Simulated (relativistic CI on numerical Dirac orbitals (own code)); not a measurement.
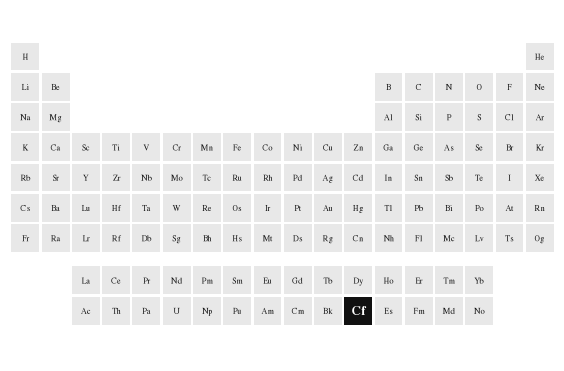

The place of californium in the periodic table.

# Run report: Cf²⁺, relativistic CI calculation

- system: Cf²⁺.
- method: Dirac-Coulomb-Breit CI, KLI orbitals optimised for each configuration, model QED (radiative potential, 1s self-energy scaled to tabulated hydrogen-like ionisation energies), numerical settings as typed (relativistic CI on numerical Dirac orbitals, in-house)

**The input**
```
atom Cf  Z=98  charge=2  electrons=96
nucleus A=251  rms_radius_fm=5.8435
hamiltonian dirac-coulomb  breit=on  qed=on  c_scale=1
orbitals kli  potential=per-configuration
slater_scale 1
correlation none
mixing on
grid step=0.0125 r_max=86.5
scf mixing=0.4 start=green max_iterations=6 tolerance=2e-08 node_fill=0.05
configurations
  [Rn] 5f10
  [Xe] 4f14 5d10 5f12 6s2 6p4
end
```

Hardware: 1 CPU thread, shared host.

The run was one of a batch that the task file lists, launched with:
```bash
python <driver script> task.json out
```

The program writes its results to a structured record and prints no log; tables and figures of this report are taken from that record.

**Outcome**

```tsv
quantity	value
outcome	not converged
```

**What went wrong**

The input is odd on purpose: iterations. The run did not meet its convergence test, so its last values are not results. To bear in mind: SCF of 1s2 2s2 2p6 3s2 3p6 3d10 4s2 4p6 4d10 4f14 5s2 5p6 5d10 5f10 6s2 6p6 did not converge.
